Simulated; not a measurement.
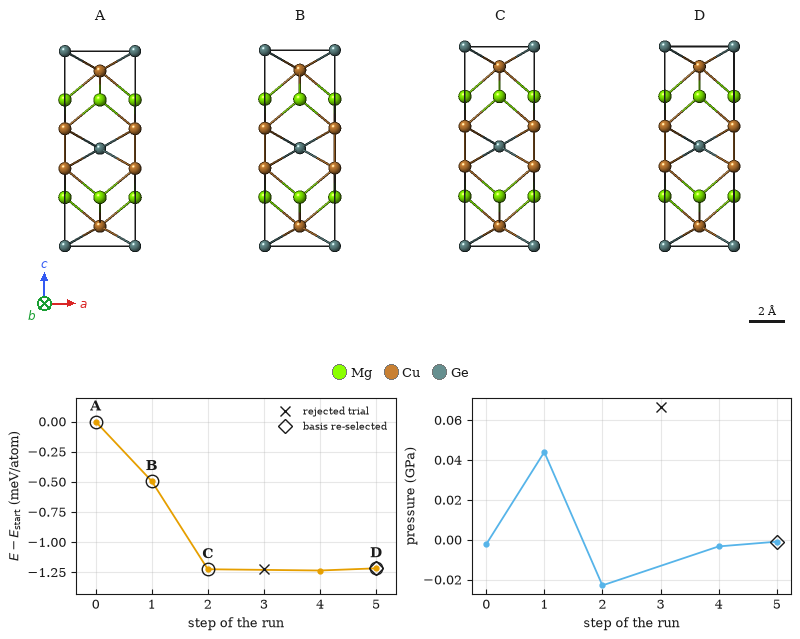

Frames of a relaxation of a crystal of Mg₂Cu₂Ge (built on the ThCr2Si2 type), marked on the history of the run. The picture is a ball-and-stick view of the conventional cell (2 times the calculation's cell), seen along the b axis. Lengths and directions refer to the drawn axes.

Case: ThCr2Si2 type (I4/mmm, No. 139).

The calculation used DFT PBE, scalar-relativistic, plane waves, PAW.

Input
```yaml
crystal:
  lattice:
    - [-2.0223535742, 2.0223535742, 5.6190903071]
    - [2.0223535742, -2.0223535742, 5.6190903071]
    - [2.0223535742, 2.0223535742, -5.6190903071]
  atoms:
    - { symbol: Mg, position: [0.25, 0.75, 0.5] }
    - { symbol: Mg, position: [0.75, 0.25, 0.5] }
    - { symbol: Cu, position: [0.602022689, 0.602022689, 0.0] }
    - { symbol: Cu, position: [0.397977311, 0.397977311, 0.0] }
    - { symbol: Ge, position: [0.0, 0.0, 0.0] }
basis:
  ecutwfc: 420
kpoints:
  mp_grid: { grid: [14, 14, 14] }
hamiltonian:
  xc: pbe
scf:
  occupations: { method: gaussian, width: 0.1 }
output:
  forces: true
  stress: true
  eigenvalues: true
relax:
  adjacent_minimum: "off"
  f_tol: 0.01
  max_steps: 80
  cell: { stress_tol: 0.05 }
```

Run as
```bash
dft run input.yaml --threads 1 --pin off --max-ram 2560MiB --backend cpu --events-out ev --progress --plain --runs-dir out
```

Describe the path.

Answer. The largest moves relative to the cell, 0.019 Å, are those of Cu3 and Cu4. Cu3 goes along −c. Ge and Mg stay in place. The volume changes by −0.6 %, with a = b 4.045 → 3.984 Å (−1.5 %), c 11.238 → 11.508 Å (+2.4 %). Among the contacts that change: Mg1–Mg2 2.860 → 2.817 Å, Cu3–Ge5 3.081 → 3.045 Å, Cu3–Cu4 2.293 → 2.311 Å, Mg1–Cu3 2.618 → 2.633 Å. Among the angles between lasting bonds that change: Cu3–Mg1–Cu3 101.1° → 98.3°. The space group stays I4/mmm (No. 139). Over 3 accepted moves (5 points after the start) the energy falls by 1.2 meV per atom. The largest force component goes from 0.0058 to 0.00034 eV/Å. The pressure goes from 0.00 to 0.00 GPa. The line search rejected the trial step at point 3 of the run. The SCF was repeated once at an unchanged geometry on a basis and grid sized afresh for the cell, which shifted the energy by less than 0.05 meV per atom at most. The run took 6.1 min on 1 thread of Arm Neoverse V1, with other jobs on the host, peak memory 0.89 GiB. From step 0 to 1: volume −0.2 %, energy −0.5 meV per atom. From step 1 to 2: Cu atoms move most (0.02 Å), volume −0.4 %, energy −0.7 meV per atom. From step 2 to 5: energy +0.0 meV per atom.
